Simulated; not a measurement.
# How the atoms sit in ScBr₃

ScBr₃ (space group Imma, No. 74), a = 7.473 Å, b = 10.021 Å and c = 7.015 Å. Cell and atoms were relaxed with PBE.

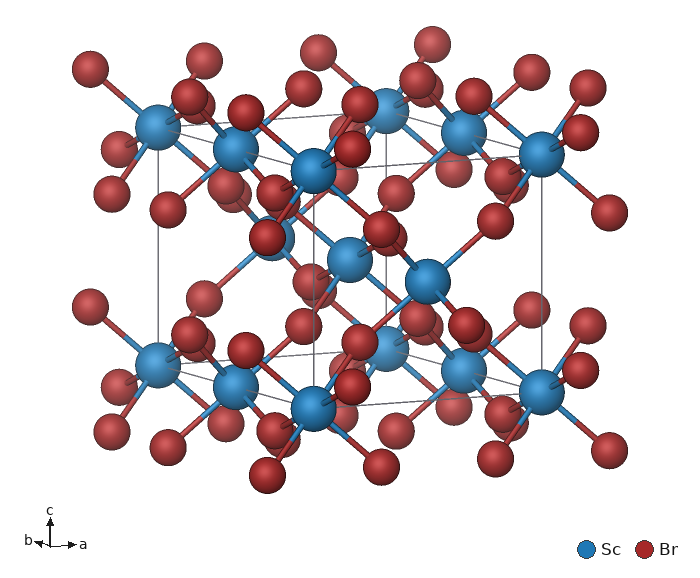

The frame is the conventional cell. Atoms beyond the cell are drawn where they complete the neighbours of those inside.

Around each Sc lie six Br, at the corners of an octahedron, 2.65–2.69 Å away. The ScBr₆ octahedra share corners with one another. Each Br is bound to two Sc. Taken together, the bonds run through the whole crystal in three dimensions.

The conventional cell holds 4 formula units in 525.3 Å³, which makes a density of 3.60 g/cm³. The structure was constructed for the calculation and doesn't come from an experiment.

Run time: 70 s on 4 threads of Arm Neoverse V2, shared host (cell relaxation, PBE, ScBr3, 8 atoms, k-mesh 6×6×6, cutoff 420 eV).
